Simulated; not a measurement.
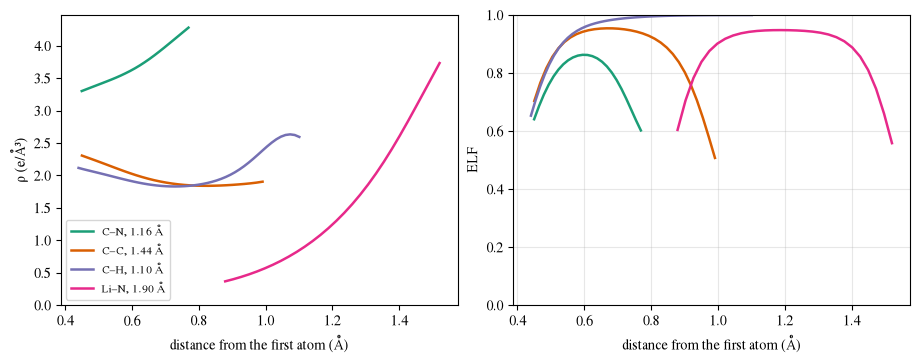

The picture shows: C$_{2}$H$_{3}$LiN (SMILES [Li][N+]#CC) (charge +1). Electron density and electron localisation function along straight lines between neighbouring atoms. The curves leave out the atomic cores.

Geometry: r2SCAN-D4/def2-SVP.

Computed with isolated molecule in a Gaussian basis; Kohn-Sham density functional theory, functional PBE0.

```xyz
7

C    -0.7653   -0.4915   -0.3347
C    -0.8611    0.4991    0.7080
Li   -0.5610   -2.5950   -2.5505
N    -0.6882   -1.2894   -1.1749
H    -0.7073    1.5028    0.2826
H    -1.8570    0.4526    1.1750
H    -0.0931    0.3088    1.4735
```

What can be read from the curves?

C–N (1.16 Å): the density is about 3.6 e/Å³ at the midpoint; the ELF peaks at about 0.85 between the atoms: a multiple bond.
C–C (1.44 Å): ρ is about 1.9 e/Å³ halfway; the ELF peaks at about 0.95 between the atoms (localised, covalent bonding).
C–H (1.10 Å): ρ is about 2 e/Å³ halfway; the ELF climbs to about 1 towards the hydrogen, as it does in any bond to H (a covalent bond by its length).
Li–N (1.90 Å): the density is about 0.47 e/Å³ at the midpoint; the ELF peaks at about 0.95 in the valence shell of N, 0.7 Å from its nucleus, and falls to about 0.10 next to Li: an ionic contact with no shared pair.

Time and hardware: the run behind this (7 atoms in its input) took 4.2 s (wall time) on one thread of Arm Neoverse V2. Command: `dft run input.yaml --threads 1 --pin off --max-ram 2610MiB --events-out events.jsonl --progress --plain --runs-dir runs`. The host was shared with other jobs. The program was a development build.
